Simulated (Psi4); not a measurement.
## Single-point calculation, with input and output: GeF4 (charge +1)

GeF4, charge +1, multiplicity 2, computed with HF/STO-3G, UHF (Psi4 1.11).

The run did not end well. The geometry is that of the parent species in another charge or spin state. The geometry comes from this level: PBE0-D4/def2-TZVP.

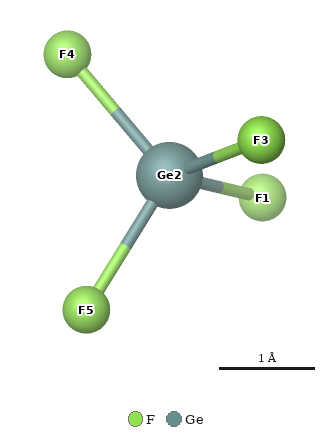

*The input geometry (ball-and-stick view, seen at a tilt; atoms are numbered from 1 in the order of the input). Sticks mark near contacts.*

Bond lengths as drawn: F–Ge 1.69 Å.

**Input (job.py)**
```python
import psi4

psi4.set_memory(2200000000)
psi4.set_num_threads(1)
psi4.set_output_file('f4ge.out', False)

molecule = psi4.geometry("""
1 2
F     -0.85884273     0.18037436     3.07363954
Ge     0.00000000     0.00000000     0.00000000
F      2.41539124    -2.07032725    -0.31152135
F     -2.48699296    -0.99392035    -1.74484082
F      0.93044445     2.88389214    -1.01727737
units bohr
symmetry c1
""")

psi4.set_options({
    'basis': 'STO-3G',
    'reference': 'uhf',
    'puream': True,
    'e_convergence': 1e-09,
    'd_convergence': 1e-08,
    'scf_type': 'pk',
    'maxiter': 100,
})

E, wfn = psi4.energy("scf", molecule=molecule, return_wfn=True)
psi4.oeprop(wfn, "MAYER_INDICES", "DIPOLE", "WIBERG_LOWDIN_INDICES")
print('E =', round(E, 9))
for k, v in sorted(psi4.core.scalar_variables().items()):
    print(f'{k:45s} {v:18.10f}')
```

Hardware: 1 thread of AMD EPYC (Zen 3), 32 GiB of memory available, shared host.

Launched with:
```bash
python job.py
```

**The program's output**
```
Psi4 1.11 release

   => Loading Basis Set <=

    Name: STO-3G
    Role: ORBITAL
    Keyword: BASIS

         ---------------------------------------------------------
                                   SCF
                              UHF Reference
                        1 Threads,   2098 MiB Core
         ---------------------------------------------------------

  ==> Geometry <==

    Molecular point group: c1
    Full point group: C1

    Geometry (in Bohr), charge = 1, multiplicity = 2:

       Center              X                  Y                   Z               Mass
    ------------   -----------------  -----------------  -----------------  -----------------
         F           -0.858842730000     0.180371964841     3.073639540000    18.998403162730
         GE           0.000000000000    -0.000002395159     0.000000000000    73.921177761000
         F            2.415391240000    -2.070329645159    -0.311521350000    18.998403162730
         F           -2.486992960000    -0.993922745159    -1.744840820000    18.998403162730
         F            0.930444450000     2.883889744841    -1.017277370000    18.998403162730

  Running in c1 symmetry.

  Rotational constants: A =      0.11630  B =      0.11630  C =      0.11629 [cm^-1]
  Rotational constants: A =   3486.59285  B =   3486.50576  C =   3486.34846 [MHz]
  Nuclear repulsion =  453.504144991103203

  Charge       = 1
  Multiplicity = 2
  Electrons    = 67
  Nalpha       = 34
  Nbeta        = 33

  ==> Algorithm <==

  SCF Algorithm Type is PK.
  DIIS enabled.
  MOM disabled.
  Fractional occupation disabled.
  Guess Type is SAD.
  Energy threshold   = 1.00e-09
  Density threshold  = 1.00e-08
  Integral threshold = 1.00e-12

  ==> Primary Basis <==

  Basis Set: STO-3G
    Blend: STO-3G
    Number of shells: 20
    Number of basis functions: 38
    Number of Cartesian functions: 39
    Spherical Harmonics?: true
    Max angular momentum: 2

  ==> Integral Setup <==

  Using in-core PK algorithm.
   Calculation information:
      Number of atoms:                   5
      Number of AO shells:              20
      Number of primitives:             60
      Number of atomic orbitals:        39
      Number of basis functions:        38

      Integral cutoff                 1.00e-12
      Number of threads:                 1

  Performing in-core PK
  Using 549822 doubles for integral storage.
  We computed 17976 shell quartets total.
  Whereas there are 22155 unique shell quartets.

  ==> DiskJK: Disk-Based J/K Matrices <==

    J tasked:                  Yes
    K tasked:                  Yes
    wK tasked:                  No
    Memory [MiB]:             1573
    Schwarz Cutoff:          1E-12

  Minimum eigenvalue in the overlap matrix is 3.9892459142E-01.
  Reciprocal condition number of the overlap matrix is 2.3898941607E-01.
    Using symmetric orthogonalization.

  ==> Pre-Iterations <==

  SCF Guess: Superposition of Atomic Densities via on-the-fly atomic UHF (no occupation information).

   -------------------------
    Irrep   Nso     Nmo
   -------------------------
     A         38      38
   -------------------------
    Total      38      38
   -------------------------

  ==> Iterations <==

                        Total Energy        Delta E     RMS |[F,P]|

   @UHF iter SAD: -2440.31451450883105   -2.44031e+03   0.00000e+00
   @UHF iter   1: -2443.39370577727323   -3.07919e+00   1.42773e-02 DIIS/ADIIS
   @UHF iter   2: -2443.51459431188005   -1.20889e-01   1.50187e-03 DIIS/ADIIS
   @UHF iter   3: -2443.52060938125396   -6.01507e-03   1.06682e-03 DIIS/ADIIS
   @UHF iter   4: -2443.52501417740132   -4.40480e-03   1.07656e-03 DIIS/ADIIS
   @UHF iter   5: -2443.52743795258039   -2.42378e-03   1.22433e-03 DIIS/ADIIS
   @UHF iter   6: -2443.51871389829648    8.72405e-03   5.89670e-04 DIIS/ADIIS
   @UHF iter   7: -2443.52036825987989   -1.65436e-03   7.65162e-04 DIIS/ADIIS
   @UHF iter   8: -2443.51810039283146    2.26787e-03   5.67234e-04 DIIS/ADIIS
   @UHF iter   9: -2443.51702310585642    1.07729e-03   3.32252e-04 DIIS/ADIIS
[... 81 lines of further cycles ...]
   @UHF iter  91: -2443.51560707837643    1.51886e-10   3.78878e-07 DIIS
   @UHF iter  92: -2443.51560707881208   -4.35648e-10   3.60887e-07 DIIS
   @UHF iter  93: -2443.51560707925728   -4.45198e-10   3.71355e-07 DIIS
   @UHF iter  94: -2443.51560707920362    5.36602e-11   3.71842e-07 DIIS
   @UHF iter  95: -2443.51560707928002   -7.63976e-11   3.74016e-07 DIIS
   @UHF iter  96: -2443.51560707832277    9.57243e-10   3.54080e-07 DIIS
   @UHF iter  97: -2443.51560707822273    1.00044e-10   3.56275e-07 DIIS
   @UHF iter  98: -2443.51560707743738    7.85349e-10   3.56687e-07 DIIS
   @UHF iter  99: -2443.51560707624412    1.19326e-09   3.41311e-07 DIIS
   @UHF iter 100: -2443.51560707653744   -2.93312e-10   3.42829e-07 DIIS

PsiException: Could not converge SCF iterations in 100 iterations.

  Failed to converge.
```

**Standard output**
```
psi4.driver.p4util.exceptions.SCFConvergenceError: Could not converge SCF iterations in 100 iterations.
```

**What the run reported**

| quantity | value |
| --- | --- |
| outcome | not converged |
| wall time | 5.4 s |
| peak memory | 0.19 GiB |

**What went wrong**

The run did not converge: “psi4.driver.p4util.exceptions.SCFConvergenceError: Could not converge SCF iterations in 100 iterations.” Its last values are not results.
